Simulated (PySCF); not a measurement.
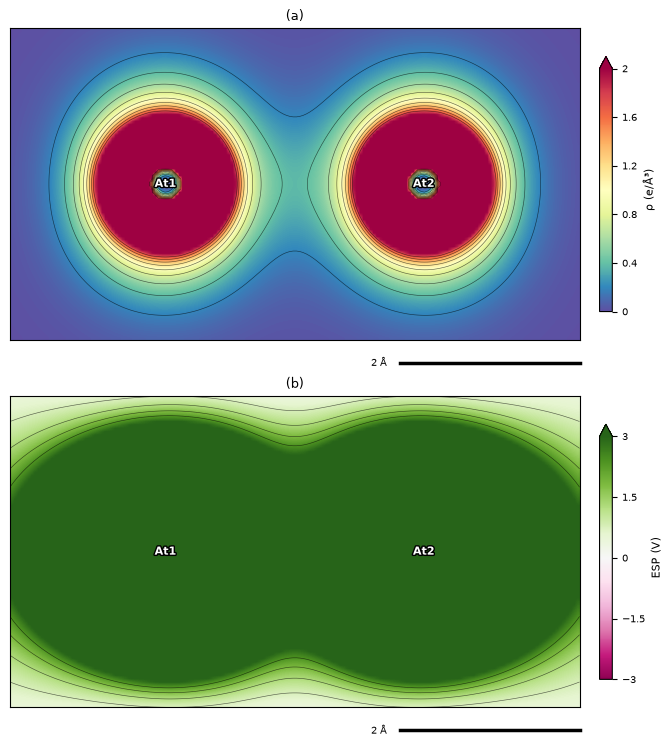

*At2. (a) electron density; (b) molecular electrostatic potential on a plane that holds the molecular axis.*

Core potentials replace the inner electrons of At.

Theory: PBE0/cc-pVDZ(-PP), non-relativistic Hamiltonian with scalar-relativistic core potentials where named, at a bond length of 2.885 Å (PySCF 2.14.0).

```yaml
atoms:
  - { symbol: At, position_ang: [0.0000, 0.0000, -1.4425] }
  - { symbol: At, position_ang: [0.0000, 0.0000, 1.4425] }
```

Interpret the plot.

Answer.
- The plane passes through At nuclei.
- At–At (2.88 Å): ρ at the midpoint is about 0.37 e/Å³.
- The potential has no marked negative region in this plane.
